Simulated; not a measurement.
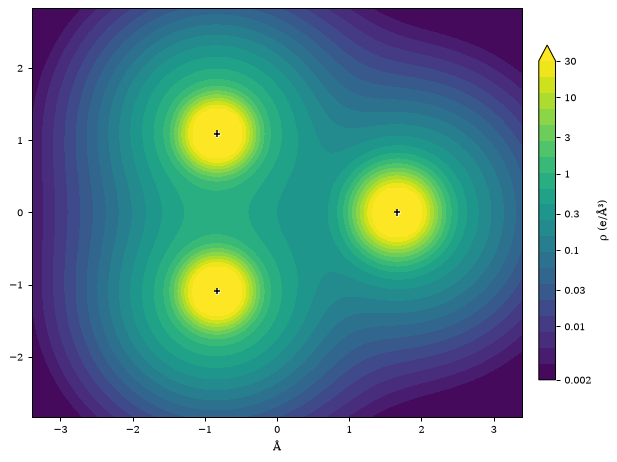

The electron density on a plane through atoms (crosses mark nuclei in the plane).

These are results of an electronic-structure code, UKS PBE0-D4/def2-TZVP, not measurements.

Candidates:
A. O$_{5}$Si$_{5}$ (charge +1, doublet)
B. C$_{2}$HO$_{3}$Ru···C$_{6}$H$_{7}$ (triplet)
C. As$_{2}$Ga (doublet)

### Which system is this?

Candidate C: As$_{2}$Ga on the molecular plane, which holds Ga and As. As–As (2.18 Å): ρ is about 0.82 e/Å³ halfway. Ga–As (2.72 Å): the density is about 0.31 e/Å³ at the midpoint.

Time and hardware: 3 timed runs behind this (PBE0-D4/def2-TZVP single point) needed 5.5 to 45 s of wall time each, on 4 threads of Arm Neoverse V1 or Arm Neoverse V2. Shared hosts; development build.
